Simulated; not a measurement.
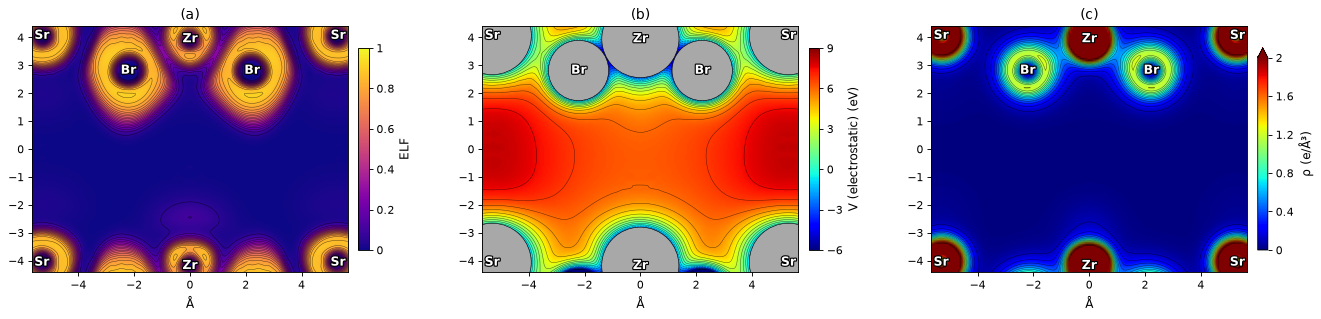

Figure 1: SrZrBr₆. (a) electron localisation function; (b) electrostatic potential energy of an electron; (c) valence electron density on the (010) plane of the conventional cell. Grey discs cover the atomic cores in the potential map.

Space group Amm2 (the run itself found Cm); a cell that goes back to a database of computed crystals (as listed there, or changed since), not necessarily the ambient phase; started from the MoWO6-8 prototype, which need not be the ambient phase.

These are results of DFT, PBEsol, plane waves, PAW, not measurements.

The density is the valence pseudo-density of a PAW calculation; it isn't the true density close to the nuclei.

```cif
data_structure
_symmetry_space_group_name_H-M 'P 1'
_symmetry_Int_Tables_number 1
_cell_length_a 10.6169
_cell_length_b 8.6703
_cell_length_c 8.1278
_cell_angle_alpha 90.000
_cell_angle_beta 89.980
_cell_angle_gamma 90.000
_cell_volume 748.18
loop_
_atom_site_label
_atom_site_type_symbol
_atom_site_fract_x
_atom_site_fract_y
_atom_site_fract_z
_atom_site_occupancy
Sr1 Sr 0.50000 0.00000 0.05995 1
Sr2 Sr 0.50000 0.50000 0.55995 1
Zr1 Zr 0.00006 0.00000 0.04494 1
Zr2 Zr 0.00006 0.50000 0.54494 1
Br1 Br 0.00007 0.22107 0.23211 1
Br2 Br 0.00007 0.72107 0.73211 1
Br3 Br 0.00007 0.77893 0.23211 1
Br4 Br 0.00007 0.27893 0.73211 1
Br5 Br 0.50002 0.24910 0.30950 1
Br6 Br 0.50002 0.74910 0.80950 1
Br7 Br 0.50002 0.75090 0.30950 1
Br8 Br 0.50002 0.25090 0.80950 1
Br9 Br 0.20876 0.50000 0.40586 1
Br10 Br 0.20876 0.00000 0.90586 1
Br11 Br 0.79135 0.50000 0.40604 1
Br12 Br 0.79135 0.00000 0.90604 1
```

> Describe what can be read from this map.

- The plane passes through Sr, Zr and Br nuclei.
- Zr–Br (2.49 Å): the density is about 0.56 e/Å³ at the midpoint; the ELF is about 0.45 at the midpoint.
- Sr–Br (3.34 Å): the density is about 0.08 e/Å³ at the midpoint; the ELF is about 0.10 at the midpoint (an ionic contact with no shared pair).
- The density dies away to nearly zero in the voids.
- The features right at Sr and Zr lie inside the PAW spheres, where the map follows smoothed inner orbitals and isn't to be read closely.
- Outside the cores the potential energy rises away from the atoms and is highest about 3.0 Å from the nearest atoms; its zero is arbitrary.

The PBEsol relaxation behind this (8 atoms in its input) took 1.9 min of wall time on 4 threads of Arm Neoverse N1, with a peak memory of 0.72 GiB. The command was `dft run input.yaml --threads 4 --pin off --max-ram 4608MiB --backend cpu --events-out ev --progress --plain --runs-dir out`. The host was shared, and the program was a development build.
